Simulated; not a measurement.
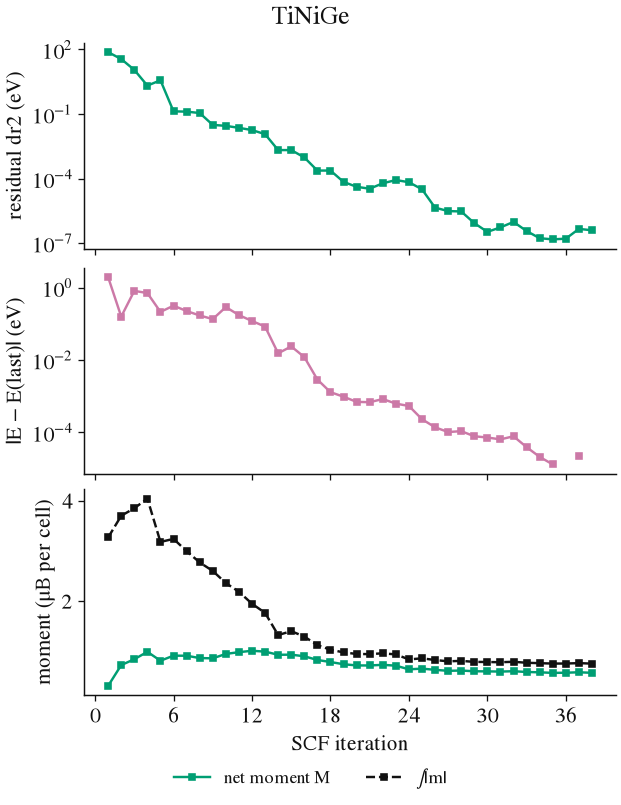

The plot shows the SCF iterations of a calculation: density residual dr2, distance of the Harris–Foulkes energy from its last value, magnetic moments. Energy differences below 3 × 10⁻⁶ eV aren't drawn. dr2 is the charge part; the magnetisation has a residual of its own.

The run: TiNiGe (slab, 12 atoms in the cell), by DFT, r2SCAN, PAW, plane waves, scalar-relativistic; cutoff 500 eV, 4×4×1 k-mesh, Gaussian smearing of 0.1 eV, collinear spins.
Setting under test: dipole correction on.

**How did this run end?**

It did not finish: the time limit cut it off after 38 iterations. The residual comes down slowly and unevenly, and has reached only 4 × 10⁻⁷ when the run stops. The program keeps the magnetisation out of the quasi-Newton mixer until iteration 9 and then restarts the mixer with it.

**How do the moments develop?**

The net moment goes from 0.3 to 0.6 μB per cell, with excursions between 0.3 and 1.0 on the way, though in an unconverged run this needn't be final.

Run time: the run behind this (12 atoms in its input) was stopped at its time limit after 12 min of wall time on 2 threads (processor not recorded). Launch command: `dft run input.yaml --threads 2 --pin off --max-ram 5120MiB --backend cpu --events-out ev --progress --plain --runs-dir out`. The program was a development build.
